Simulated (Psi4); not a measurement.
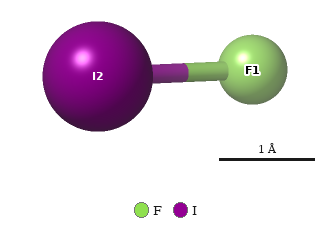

Fig. 1: The input geometry (ball-and-stick view, seen at a tilt; atoms are numbered from 1 in the order of the input). Bond lengths as drawn: F–I 1.91 Å.

# IF: field calculation

- system: IF (iodine monofluoride), SMILES FI
- method: BHandH/3-21G, RKS, in an applied electric field (Psi4 1.11)

### The input (job.py)
```python
import psi4

psi4.set_memory(1600000000)
psi4.set_num_threads(1)
psi4.core.set_output_file('output.dat', False)

with open('fi.xyz') as f:
    atoms = ''.join(f.readlines()[2:])
mol = psi4.geometry('0 1\n' + atoms + 'symmetry c1\nno_reorient\nno_com')

options = {'perturb_h': True, 'perturb_with': 'dipole', 'perturb_dipole': [0.01, 0.0, 0.0], 'scf_type': 'pk'}
psi4.set_options(options)

E = psi4.energy("bhandh/3-21G")
print(f'bhandh/3-21G energy: {E:.10f} Eh')
for k, v in sorted(psi4.core.scalar_variables().items()):
    print(f'{k:45s} {v:18.10f}')
```

### File fi.xyz
```
2
FI
F      0.000000     0.000000     0.000000
I      0.000000     0.000000     1.909759
```

Machine: 1 thread of Intel Xeon @ 2.50GHz (Skylake/Cascade Lake), 16 GiB of memory available, shared host.

Run as:
```bash
python job.py
```

### Output
```
=> Loading Basis Set <=

    Name: 3-21G
    Role: ORBITAL
    Keyword: BASIS

         ---------------------------------------------------------
                                   SCF
                              RKS Reference
                        1 Threads,   1525 MiB Core
         ---------------------------------------------------------

  ==> Geometry <==

    Molecular point group: c1
    Full point group: C_inf_v

    Geometry (in Angstrom), charge = 0, multiplicity = 1:

       Center              X                  Y                   Z               Mass
    ------------   -----------------  -----------------  -----------------  -----------------
         F            0.000000000000     0.000000000000     0.000000000000    18.998403162730
         I            0.000000000000     0.000000000000     1.909759000000   126.904471900000

  Running in c1 symmetry.

  Rotational constants: A = ************  B =      0.03642  C =      0.03642 [cm^-1]
  Rotational constants: A = ************  B =   1091.90069  C =   1091.90069 [MHz]
  Nuclear repulsion =  132.172451858894249

  Charge       = 0
  Multiplicity = 1
  Electrons    = 62
  Nalpha       = 31
  Nbeta        = 31

  ==> Algorithm <==

  SCF Algorithm Type is PK.
  DIIS enabled.
  MOM disabled.
  Fractional occupation disabled.
  Guess Type is SAD.
  Energy threshold   = 1.00e-06
  Density threshold  = 1.00e-06
  Integral threshold = 1.00e-12

  ==> Primary Basis <==

  Basis Set: 3-21G
    Blend: 3-21G
    Number of shells: 18
    Number of basis functions: 42
    Number of Cartesian functions: 42
    Spherical Harmonics?: false
    Max angular momentum: 2

  ==> DFT Potential <==

   => LibXC <=

    Version 7.1.2

   => Composite Functional: BHANDH <=

    BHandH Hyb-GGA Exchange-Correlation Functional

    Defined through Gaussian implementation.

    Deriv               =              1
    GGA                 =           TRUE
    Meta                =          FALSE

    Exchange Hybrid     =           TRUE
    MP2 Hybrid          =          FALSE

   => Exchange Functionals <=

    0.5000   Slater exchange

   => Exact (HF) Exchange <=

    0.5000               HF

   => Correlation Functionals <=

    1.0000   Lee, Yang & Parr

   => LibXC Density Thresholds  <==

    XC_HYB_GGA_XC_BHANDH:  1.00E-15

   => Molecular Quadrature <=

    Radial Scheme          =       TREUTLER
    Pruning Scheme         =           NONE
    Nuclear Scheme         =       TREUTLER

    Blocking Scheme        =         OCTREE
    BS radius alpha        =              1
    Pruning alpha          =              1
    Radial Points          =             75
    Spherical Points       =            302
    Total Points           =          41354
    Total Blocks           =            378
    Max Points             =            252
    Max Functions          =             41
    Weights Tolerance      =       1.00E-15

  ==> Integral Setup <==

  Using in-core PK algorithm.
   Calculation information:
      Number of atoms:                   2
      Number of AO shells:              18
      Number of primitives:             42
      Number of atomic orbitals:        42
      Number of basis functions:        42

      Integral cutoff                 1.00e-12
      Number of threads:                 1

  Performing in-core PK
  Using 816312 doubles for integral storage.
  We computed 12852 shell quartets total.
  Whereas there are 14706 unique shell quartets.

  ==> DiskJK: Disk-Based J/K Matrices <==

    J tasked:                  Yes
    K tasked:                  Yes
    wK tasked:                  No
    Memory [MiB]:             1108
    Schwarz Cutoff:          1E-12

  Cached 100.0% of DFT collocation blocks in 0.035 [GiB].

  Perturbing V by 0.010000 mu(x).
  Minimum eigenvalue in the overlap matrix is 1.3026397879E-03.
  Reciprocal condition number of the overlap matrix is 3.2050143334E-04.
    Using symmetric orthogonalization.

  ==> Pre-Iterations <==

  SCF Guess: Superposition of Atomic Densities via on-the-fly atomic UHF (no occupation information).

   -------------------------
    Irrep   Nso     Nmo
   -------------------------
     A         42      42
   -------------------------
    Total      42      42
   -------------------------

  ==> Iterations <==

                        Total Energy        Delta E     RMS |[F,P]|

   @RKS iter SAD: -6982.77488916568836   -6.98277e+03   0.00000e+00
   @RKS iter   1: -6985.13727251905220   -2.36238e+00   7.15743e-03 DIIS/ADIIS
   @RKS iter   2: -6985.15490219627554   -1.76297e-02   4.96686e-03 DIIS/ADIIS
   @RKS iter   3: -6985.16483882548619   -9.93663e-03   1.37068e-03 DIIS/ADIIS
   @RKS iter   4: -6985.16597181748148   -1.13299e-03   2.65522e-04 DIIS/ADIIS
   @RKS iter   5: -6985.16601617026572   -4.43528e-05   1.52693e-05 DIIS
   @RKS iter   6: -6985.16601631417325   -1.43908e-07   1.61441e-06 DIIS
   @RKS iter   7: -6985.16601631739741   -3.22416e-09   2.36058e-07 DIIS
  Energy and wave function converged.

  ==> Post-Iterations <==

   Electrons on quadrature grid:
      Ntotal   =   62.0000240307 ; deviation = 2.403e-05

    Orbital Energies [Eh]
    ---------------------

    Doubly Occupied:

       1A   -1162.755808     2A   -177.206879     3A   -165.801612
       4A   -165.798786     5A   -165.798782     6A    -36.537869
       7A    -31.611335     8A    -31.603301     9A    -31.603291
      10A    -25.028047    11A    -23.366374    12A    -23.363830
      13A    -23.363821    14A    -23.357435    15A    -23.357435
      16A     -6.736924    17A     -4.987415    18A     -4.966888
      19A     -4.966881    20A     -2.245754    21A     -2.237582
      22A     -2.237566    23A     -2.218537    24A     -2.218536
      25A     -1.291648    26A     -0.747583    27A     -0.491628
      28A     -0.484834    29A     -0.484308    30A     -0.317438
      31A     -0.317258

    Virtual:

      32A     -0.050795    33A      0.366270    34A      0.439139
      35A      0.440977    36A      0.444542    37A      1.979354
      38A      1.979372    39A      2.087406    40A      3.263236
      41A      4.203275    42A    227.112832

    Final Occupation by Irrep:
              A
    DOCC [    31 ]
    NA   [    31 ]
    NB   [    31 ]

  @RKS Final Energy: -6985.16601631739741

   => Energetics <=

    Nuclear Repulsion Energy =            132.1724518588942487
    One-Electron Energy =               -9878.7937637863869895
    Two-Electron Energy =                2851.7685783787005676
    DFT Exchange-Correlation Energy =     -90.3132827686054327
    Empirical Dispersion Energy =           0.0000000000000000
    VV10 Nonlocal Energy =                  0.0000000000000000
    Total Energy =                      -6985.1660163173983165

Computation Completed

Properties will be evaluated at   0.000000,   0.000000,   0.000000 [a0]

Properties computed using the SCF density matrix

 Multipole Moments:

 ------------------------------------------------------------------------------------
     Multipole            Electronic (a.u.)      Nuclear  (a.u.)        Total (a.u.)
 ------------------------------------------------------------------------------------

 L = 1.  Multiply by 2.5417464519 to convert [e a0] to [Debye]
 Dipole X            :         -0.0704388            0.0000000           -0.0704388
 Dipole Y            :          0.0000000            0.0000000            0.0000000
 Dipole Z            :       -190.4775799          191.2728382            0.7952583
 Magnitude           :                                                    0.7983717

 ------------------------------------------------------------------------------------

	total time  =          1 seconds =       0.02 minutes
```

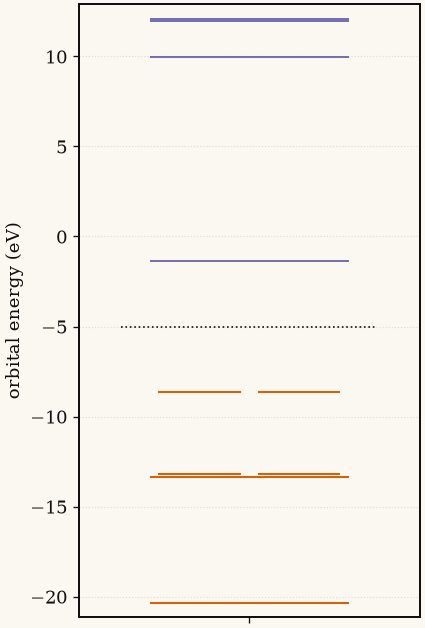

Fig. 2: Orbital energies near the frontier; the dotted line parts filled from empty levels, and levels within 0.02 eV of each other stand side by side. Highest filled −8.63 eV, lowest empty −1.38 eV, 7.25 eV apart.

### Key numbers

| quantity | value |
| --- | --- |
| outcome | converged |
| total energy | −6985.166016 hartree |
| basis functions | 42 |
| HOMO | −8.63 eV |
| LUMO | −1.38 eV |
| dipole moment | 2.03 D |
| wall time | 2.7 s |
| peak memory | 0.23 GiB |
